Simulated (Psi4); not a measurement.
**SiHCl3: single-point calculation**

System: SiHCl3.
Method: MP2/cc-pVTZ, RHF (Psi4 1.11).

The geometry comes from this level: GFN2-xTB.

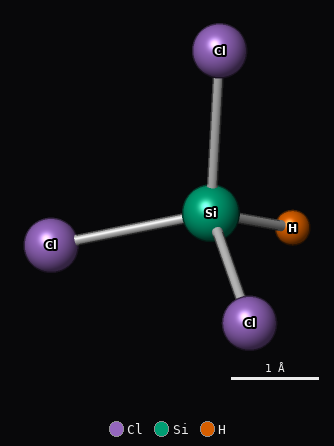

Figure 1. The structure as given in the input (ball-and-stick view, seen at a tilt).

**Summary**

- outcome: converged
- total energy: −1668.927197 hartree
- SCF energy: −1668.249923 hartree
- MP2 energy: −1668.927197 hartree
- correlation energy: −0.677274 hartree
- basis functions: 150
- HOMO of the SCF reference: −12.70 eV
- LUMO of the SCF reference: 3.97 eV
- hardware: 1 thread of Intel Xeon (Granite Rapids), 16 GiB of memory available, shared host
- wall time: 5.1 s
- peak memory: 0.36 GiB

**Input (cl3hsi.in)**
```
memory 1600 mb

molecule {
  0 1
  Cl     1.673560    -0.567090     0.885730
  Si    -0.079730    -0.011930     0.073790
  Cl     0.015610     1.916920    -0.485430
  Cl    -0.473560    -1.160600    -1.528280
  H     -1.135880    -0.177300     1.054190
  symmetry c1
}

set {
  basis           cc-pVTZ
  scf_type        df
  num_frozen_docc 20
  guess           huckel
}

e, wfn = energy("mp2", return_wfn=True)
print_variables()
```

Launch command:
```bash
psi4 -n 1 cl3hsi.in cl3hsi.out
```

**What the program printed**
```
Psi4 1.11 release

   => Loading Basis Set <=

    Name: CC-PVTZ
    Role: ORBITAL
    Keyword: BASIS

         ---------------------------------------------------------
                                   SCF
                              RHF Reference
                        1 Threads,   1525 MiB Core
         ---------------------------------------------------------

  ==> Geometry <==

    Molecular point group: c1
    Full point group: C1

    Geometry (in Angstrom), charge = 0, multiplicity = 1:

       Center              X                  Y                   Z               Mass
    ------------   -----------------  -----------------  -----------------  -----------------
         CL           1.381284732309    -0.612684474346     1.156974713892    34.968852682000
         SI          -0.372005267691    -0.057524474346     0.345034713892    27.976926534650
         CL          -0.276665267691     1.871325525654    -0.214185286108    34.968852682000
         CL          -0.765835267691    -1.206194474346    -1.257035286108    34.968852682000
         H           -1.428155267691    -0.222894474346     1.325434713892     1.007825032230

  Running in c1 symmetry.

  Rotational constants: A =      0.08331  B =      0.08323  C =      0.04465 [cm^-1]
  Rotational constants: A =   2497.60899  B =   2495.07634  C =   1338.71119 [MHz]
  Nuclear repulsion =  342.179792716687643

  Charge       = 0
  Multiplicity = 1
  Electrons    = 66
  Nalpha       = 33
  Nbeta        = 33

  ==> Algorithm <==

  SCF Algorithm Type is DF.
  DIIS enabled.
  MOM disabled.
  Fractional occupation disabled.
  Guess Type is HUCKEL.
  Energy threshold   = 1.00e-08
  Density threshold  = 1.00e-08
  Integral threshold = 1.00e-12

  ==> Primary Basis <==

  Basis Set: CC-PVTZ
    Blend: CC-PVTZ
    Number of shells: 54
    Number of basis functions: 150
    Number of Cartesian functions: 171
    Spherical Harmonics?: true
    Max angular momentum: 3

   => Loading Basis Set <=

    Name: (CC-PVTZ AUX)
    Role: JKFIT
    Keyword: DF_BASIS_SCF

  ==> Integral Setup <==

  DFHelper Memory: AOs need 0.093 GiB; user supplied 1.118 GiB.
  SCF_SUBTYPE=INCORE selected. In-core MEM_DF algorithm will be used.
  Using in-core AOs.

  ==> MemDFJK: Density-Fitted J/K Matrices <==

    J tasked:                   Yes
    K tasked:                   Yes
    wK tasked:                   No
    Memory [MiB]:              1144
    Algorithm:                 Core
    Schwarz Cutoff:           1E-12
    Mask sparsity (%):       0.0000
    Fitting Condition:        1E-10

   => Auxiliary Basis Set <=

  Basis Set: (CC-PVTZ AUX)
    Blend: CC-PVTZ-JKFIT
    Number of shells: 158
    Number of basis functions: 514
    Number of Cartesian functions: 615
    Spherical Harmonics?: true
    Max angular momentum: 4

  Minimum eigenvalue in the overlap matrix is 2.6994354597E-03.
  Reciprocal condition number of the overlap matrix is 5.5616126299E-04.
    Using symmetric orthogonalization.

  ==> Pre-Iterations <==

   -------------------------------------------------------
    Irrep   Nso     Nmo     Nalpha   Nbeta   Ndocc  Nsocc
   -------------------------------------------------------
     A        150     150      33      33      33       0
   -------------------------------------------------------
    Total     150     150      33      33      33       0
   -------------------------------------------------------

  ==> Iterations <==

                           Total Energy        Delta E     RMS |[F,P]|

   @DF-RHF iter   1: -1667.50491862312992   -1.66750e+03   1.08298e-02 DIIS/ADIIS
   @DF-RHF iter   2: -1668.09624341285280   -5.91325e-01   3.58483e-03 DIIS/ADIIS
   @DF-RHF iter   3: -1668.23221180349537   -1.35968e-01   1.19971e-03 DIIS/ADIIS
   @DF-RHF iter   4: -1668.24947467250126   -1.72629e-02   1.26572e-04 DIIS/ADIIS
   @DF-RHF iter   5: -1668.24987477339619   -4.00101e-04   3.83236e-05 DIIS
   @DF-RHF iter   6: -1668.24992015716543   -4.53838e-05   8.84586e-06 DIIS
   @DF-RHF iter   7: -1668.24992289990269   -2.74274e-06   1.92335e-06 DIIS
   @DF-RHF iter   8: -1668.24992302946612   -1.29563e-07   4.84669e-07 DIIS
   @DF-RHF iter   9: -1668.24992303728504   -7.81893e-09   1.02433e-07 DIIS
   @DF-RHF iter  10: -1668.24992303760655   -3.21506e-10   2.66052e-08 DIIS
   @DF-RHF iter  11: -1668.24992303762383   -1.72804e-11   7.05437e-09 DIIS
  Energy and wave function converged.

  ==> Post-Iterations <==

    Orbital Energies [Eh]
    ---------------------

    Doubly Occupied:

       1A   -104.851827     2A   -104.851742     3A   -104.851725
       4A    -68.900504     5A    -10.579350     6A    -10.579277
       7A    -10.579257     8A     -8.045876     9A     -8.045803
      10A     -8.045784    11A     -8.044547    12A     -8.044539
      13A     -8.044474    14A     -8.044466    15A     -8.044455
      16A     -8.044447    17A     -6.238567    18A     -4.345699
      19A     -4.345696    20A     -4.344370    21A     -1.157545
      22A     -1.112584    23A     -1.112531    24A     -0.728225
      25A     -0.589671    26A     -0.582267    27A     -0.582215
      28A     -0.509183    29A     -0.509151    30A     -0.482792
      31A     -0.482736    32A     -0.474787    33A     -0.466543

    Virtual:

      34A      0.146056    35A      0.146136    36A      0.152857
      37A      0.183492    38A      0.236929    39A      0.287962
      40A      0.287971    41A      0.310662    42A      0.338025
      43A      0.338049    44A      0.368803    45A      0.370124
      46A      0.370150    47A      0.468731    48A      0.468744
      49A      0.475807    50A      0.513388    51A      0.518998
      52A      0.521781    53A      0.521826    54A      0.555664
      55A      0.555703    56A      0.603824    57A      0.637206
      58A      0.649497    59A      0.649606    60A      0.745613
      61A      0.745661    62A      0.765508    63A      0.765572
      64A      0.767754    65A      0.853945    66A      0.854078
      67A      0.862603    68A      0.893017    69A      0.939138
      70A      0.950651    71A      0.950868    72A      1.104770
      73A      1.104798    74A      1.136693    75A      1.183713
      76A      1.183753    77A      1.247389    78A      1.277919
      79A      1.277997    80A      1.399121    81A      1.426727
      82A      1.426961    83A      1.504154    84A      1.537841
      85A      1.539073    86A      1.539413    87A      1.549822
      88A      1.550075    89A      1.752518    90A      2.238219
      91A      2.238652    92A      2.240528    93A      2.240641
      94A      2.253667    95A      2.253747    96A      2.291292
      97A      2.291337    98A      2.301427    99A      2.313931
     100A      2.314027   101A      2.318635   102A      2.340486
     103A      2.340590   104A      2.357746   105A      2.387947
     106A      2.388284   107A      2.388303   108A      2.389345
     109A      2.390586   110A      2.390642   111A      2.412906
     112A      2.438026   113A      2.438226   114A      2.502421
     115A      2.502472   116A      2.518546   117A      2.539391
     118A      2.539567   119A      2.557647   120A      2.557751
     121A      2.611099   122A      2.623028   123A      2.625646
     124A      2.625734   125A      2.632368   126A      2.725049
     127A      2.809020   128A      2.880039   129A      2.880399
     130A      2.903110   131A      2.912998   132A      2.913097
     133A      2.983273   134A      3.036290   135A      3.036751
     136A      3.386193   137A      3.663534   138A      3.663683
     139A      3.744092   140A      3.744176   141A      3.933472
     142A      3.933926   143A      4.299112   144A      4.330398
     145A      4.330594   146A      4.644934   147A      5.321574
     148A      5.389488   149A      5.389819   150A      5.613624

    Final Occupation by Irrep:
              A
    DOCC [    33 ]
    NA   [    33 ]
    NB   [    33 ]

  @DF-RHF Final Energy: -1668.24992303762383

   => Energetics <=

    Nuclear Repulsion Energy =            342.1797927166876434
    One-Electron Energy =               -2989.5341618158172423
    Two-Electron Energy =                 979.1044460615057687
    Total Energy =                      -1668.2499230376238302

Computation Completed

Properties will be evaluated at   0.000000,   0.000000,   0.000000 [a0]

Properties computed using the SCF density matrix

 Multipole Moments:

 ------------------------------------------------------------------------------------
     Multipole            Electronic (a.u.)      Nuclear  (a.u.)        Total (a.u.)
 ------------------------------------------------------------------------------------

 L = 1.  Multiply by 2.5417464519 to convert [e a0] to [Debye]
 Dipole X            :          1.4006611           -1.6570964           -0.2564353
 Dipole Y            :          0.2193466           -0.2582222           -0.0388756
 Dipole Z            :         -1.3004051            1.5377478            0.2373428
 Magnitude           :                                                    0.3515707

 ------------------------------------------------------------------------------------

	total time  =          3 seconds =       0.05 minutes

  //>>>>>>>>>>>>>>>>>>>>>>>>>>>>>>>>>>>//
  //               DFMP2               //
  //<<<<<<<<<<<<<<<<<<<<<<<<<<<<<<<<<<<//

   => Loading Basis Set <=

    Name: (CC-PVTZ AUX)
    Role: RIFIT
    Keyword: DF_BASIS_MP2

	 --------------------------------------------------------
	                          DF-MP2
	      2nd-Order Density-Fitted Moller-Plesset Theory
	              RMP2 Wavefunction,   1 Threads

	 --------------------------------------------------------

   => Auxiliary Basis Set <=

  Basis Set: (CC-PVTZ AUX)
    Blend: CC-PVTZ-RI
    Number of shells: 138
    Number of basis functions: 518
    Number of Cartesian functions: 659
    Spherical Harmonics?: true
    Max angular momentum: 4

	 --------------------------------------------------------
	                 NBF =   150, NAUX =   518
	 --------------------------------------------------------
	   CLASS    FOCC     OCC    AOCC    AVIR     VIR    FVIR
	   PAIRS      20      33      13     117     117       0
	 --------------------------------------------------------

	-----------------------------------------------------------
	 ==================> DF-MP2 Energies <====================
	-----------------------------------------------------------
	 Reference Energy          =   -1668.2499230376238302 [Eh]
	 Singles Energy            =      -0.0000000000000000 [Eh]
	 Same-Spin Energy          =      -0.1698964638748789 [Eh]
	 Opposite-Spin Energy      =      -0.5073771208263452 [Eh]
	 Correlation Energy        =      -0.6772735847012241 [Eh]
	 Total Energy              =   -1668.9271966223250274 [Eh]
	-----------------------------------------------------------
	 ================> DF-SCS-MP2 Energies <==================
	-----------------------------------------------------------
	 SCS Same-Spin Scale       =       0.3333333333333333 [-]
	 SCS Opposite-Spin Scale   =       1.2000000000000000 [-]
	 SCS Same-Spin Energy      =      -0.0566321546249596 [Eh]
	 SCS Opposite-Spin Energy  =      -0.6088525449916142 [Eh]
	 SCS Correlation Energy    =      -0.6654846996165739 [Eh]
	 SCS Total Energy          =   -1668.9154077372404572 [Eh]
	-----------------------------------------------------------

	total time  =          1 seconds =       0.02 minutes

  Variable Map:
  ----------------------------------------------------------------------------
  "CURRENT CORRELATION ENERGY"           =>      -0.677273584701
  "CURRENT ENERGY"                       =>   -1668.927196622325
  "CURRENT REFERENCE ENERGY"             =>   -1668.249923037624
  "CUSTOM SCS-MP2 CORRELATION ENERGY"    =>      -0.665484699617
  "CUSTOM SCS-MP2 TOTAL ENERGY"          =>   -1668.915407737240
  "DD SOLVATION ENERGY"                  =>       0.000000000000
  "HF KINETIC ENERGY"                    =>    1668.394980743619
  "HF POTENTIAL ENERGY"                  =>   -3336.644903781243
  "HF TOTAL ENERGY"                      =>   -1668.249923037624
  "HF VIRIAL RATIO"                      =>       1.999913055537
  "MP2 CORRELATION ENERGY"               =>      -0.677273584701
  "MP2 DOUBLES ENERGY"                   =>      -0.677273584701
  "MP2 OPPOSITE-SPIN CORRELATION ENERGY" =>      -0.507377120826
  "MP2 SAME-SPIN CORRELATION ENERGY"     =>      -0.169896463875
  "MP2 SINGLES ENERGY"                   =>      -0.000000000000
  "MP2 TOTAL ENERGY"                     =>   -1668.927196622325
  "NUCLEAR REPULSION ENERGY"             =>     342.179792716688
  "ONE-ELECTRON ENERGY"                  =>   -2989.534161815817
  "PCM POLARIZATION ENERGY"              =>       0.000000000000
  "PE ENERGY"                            =>       0.000000000000
  "SCF ITERATION ENERGY"                 =>   -1668.249923037624
  "SCF ITERATIONS"                       =>      11.000000000000
  "SCF TOTAL ENERGY"                     =>   -1668.249923037624
  "SCS-MP2 CORRELATION ENERGY"           =>      -0.665484699617
  "SCS-MP2 TOTAL ENERGY"                 =>   -1668.915407737240
  "TWO-ELECTRON ENERGY"                  =>     979.104446061506

  Array Variable Map:
  ----------------------------------------------------------------------------
  "CURRENT DIPOLE"                       =>      -0.256435301922 ... 0.237342796724 1 by 3
  "SCF DIPOLE"                           =>      -0.256435301922 ... 0.237342796724 1 by 3
  "SCF TOTAL ENERGIES"                   =>   -1667.504918623130 ... -1668.249923037624 1 by 11

    Psi4 run time: 0:00:04.08
```

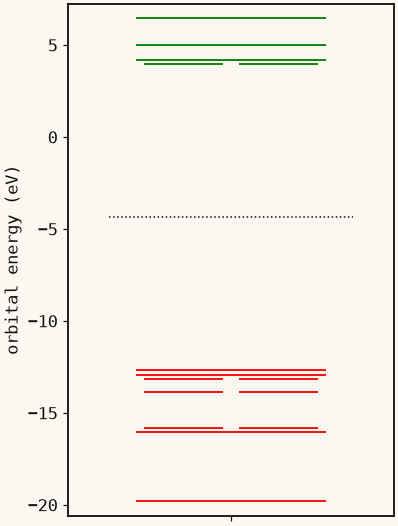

Figure 2. Orbital energies near the frontier (SCF reference); the dotted line parts filled from empty levels, and levels within 0.02 eV of each other stand side by side. Highest filled −12.70 eV, lowest empty 3.97 eV, 16.67 eV apart.
